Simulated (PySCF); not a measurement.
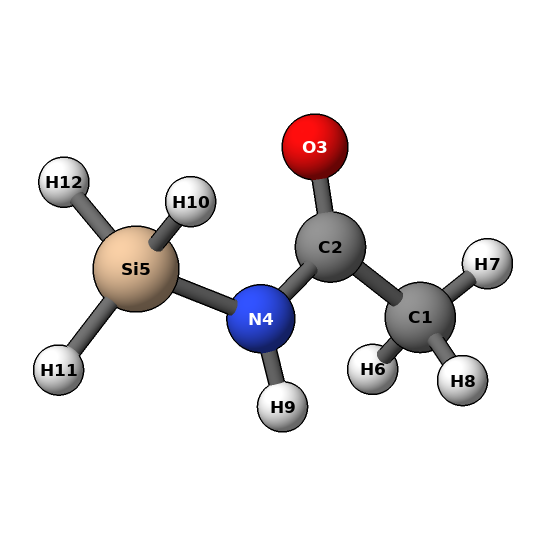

Geometry: a distorted geometry made from a computed GFN2-xTB structure, not a minimum. Level of theory: GIAO PBE0/pcSseg-1 NMR shielding, non-relativistic, gas phase (PySCF 2.14.0). Principal shieldings σ11 ≤ σ22 ≤ σ33, span Ω = σ33 − σ11, skew κ = 3(σiso − σ22)/Ω.

Give the shielding tensors of the N atoms.

```csv
atom,σ11,σ22,σ33,σiso,Ω,κ
N4,54.9,145.9,249.0,149.9,194.1,0.06
```

Shieldings and span in ppm.

Timing: the PBE0/pcSseg-1 NMR shielding run behind this (12 atoms in its input) needed 8.7 s of wall time on one thread (processor not recorded).
